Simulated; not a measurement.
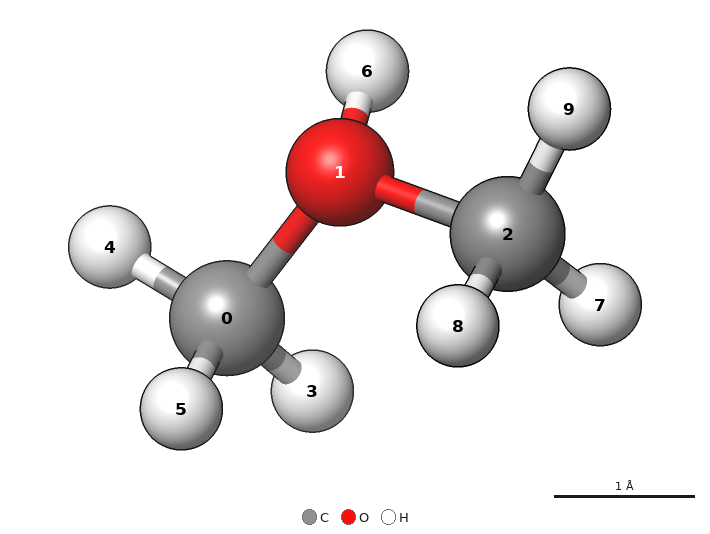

The structure as it stands in the input. Atoms are numbered from 0, in the order of the input.

Input:

```yaml
crystal:
  periodic: [false, false, false]
  atoms:
    - {symbol: C, position_ang: [-0.960243, 0.648453, -0.506736]}
    - {symbol: O, position_ang: [0.457679, 0.260354, -0.379238]}
    - {symbol: C, position_ang: [0.803888, -0.637248, 0.739613]}
    - {symbol: H, position_ang: [-1.563118, -0.247800, -0.643689]}
    - {symbol: H, position_ang: [-1.011703, 1.318765, -1.360864]}
    - {symbol: H, position_ang: [-1.203886, 1.170955, 0.414041]}
    - {symbol: H, position_ang: [0.817300, -0.062763, -1.221572]}
    - {symbol: H, position_ang: [0.246898, -1.566906, 0.634850]}
    - {symbol: H, position_ang: [0.534374, -0.096128, 1.642253]}
    - {symbol: H, position_ang: [1.878820, -0.787683, 0.681362]}
basis:
  gaussian: {orbitals: "6-31G*"}
total_charge: 1
hamiltonian: {xc: {name: r2SCAN}, dispersion: d3bj}
md: {timestep: 1 fs, n_steps: 50, ensemble: nvt_langevin, temperature: 700, initial_velocities: maxwell_boltzmann, friction: 0.01, seed: 155}
```

It was started with:

```sh
dft run in.yaml --threads 2 --pin off --events-out ev --progress --plain --max-ram 32768MiB --backend cpu
```

Result (its end):

```
mean field -4223.49761798 eV, -155.2106746714 hartree, gradient 1.9e-5 eV, S^2 0.000000; 1 other end points of the search recorded, 0 dependent functions left out
the calculation of the forces begins
reference -4223.49762381 eV, -155.2106748853 hartree; 13, 13 occupied and 46, 46 virtual orbitals, 789 factors
md step    50: t =    50.00 fs  T =   539.7 K  F+E_penalty+E_count = -4223.53208777 eV  E_kin = 0.697631 eV  (26 SCF iters)
Total energy: -4223.53209359 eV, -155.2119416265 hartree
Atom 0 at    -0.815896     0.708518    -0.681662 Å, force    -0.461247    -0.397198    -1.856804 eV/Å
Atom 1 at     0.425890     0.025585    -0.271852 Å, force     1.996422    -1.166179    -1.318723 eV/Å
Atom 2 at     1.019458    -0.478842     0.983502 Å, force    -0.664592    -0.593167     1.614051 eV/Å
Atom 3 at    -1.614248    -0.044604    -0.525444 Å, force     0.022879     0.849217    -0.020453 eV/Å
Atom 4 at    -0.639443     0.907918    -1.833901 Å, force    -0.434269    -0.246238     2.451261 eV/Å
Atom 5 at    -0.872238     1.631967    -0.112279 Å, force    -0.195256    -0.020975     0.081156 eV/Å
Atom 6 at     0.686034    -0.578561    -0.998270 Å, force     0.087389     0.161526     0.091916 eV/Å
Atom 7 at     0.801990    -1.534158     1.210261 Å, force    -0.268004    -0.043963    -1.018677 eV/Å
Atom 8 at     0.473758     0.021186     1.770105 Å, force     0.346210     0.810955     0.296913 eV/Å
Atom 9 at     2.112189    -0.361746     0.983683 Å, force    -0.429532     0.646023    -0.320640 eV/Å
Dipole moment:     0.011253    -0.195853    -0.172118 e Å
```

The run converged.

Run time: the run behind this (10 atoms in its input) took 65 s on 2 threads (processor not recorded). The program was a development build.
